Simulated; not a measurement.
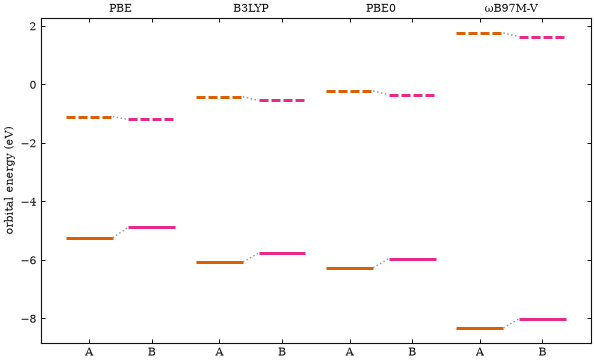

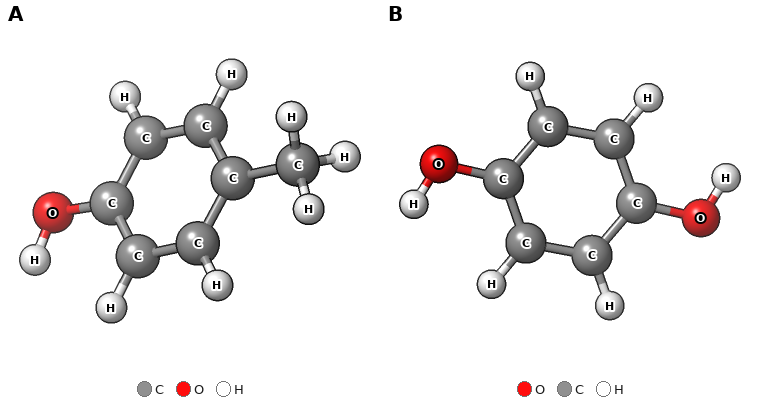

One change: A, C₇H₈O (SMILES Cc1ccc(O)cc1), becomes B, C₆H₆O₂ (SMILES Oc1ccc(O)cc1). CH₃ on C is replaced by OH. HOMO (solid) and LUMO (dashed) computed in def2-TZVPP at PBE0-D4/def2-TZVP geometries, both minima by their frequencies, gas phase. Empty levels above zero depend strongly on the basis.

> What does the change do to HOMO and LUMO?

PBE: the HOMO rises by 0.36 eV, the LUMO falls by 0.10 eV, and the separation goes from 4.14 to 3.68 eV. B3LYP: the HOMO rises by 0.31 eV, the LUMO falls by 0.12 eV, and the separation goes from 5.65 to 5.22 eV. PBE0: the HOMO rises by 0.31 eV, the LUMO falls by 0.12 eV, and the separation goes from 6.05 to 5.61 eV. ωB97M-V: the HOMO rises by 0.31 eV, the LUMO falls by 0.12 eV, and the separation goes from 10.08 to 9.65 eV.

> Do the functionals agree on the effect?

They agree on the direction for both levels; the HOMO shift lies between 0.31 and 0.36 eV and the LUMO shift between −0.12 and −0.10 eV, while the separations themselves differ by up to 6.0 eV between functionals.
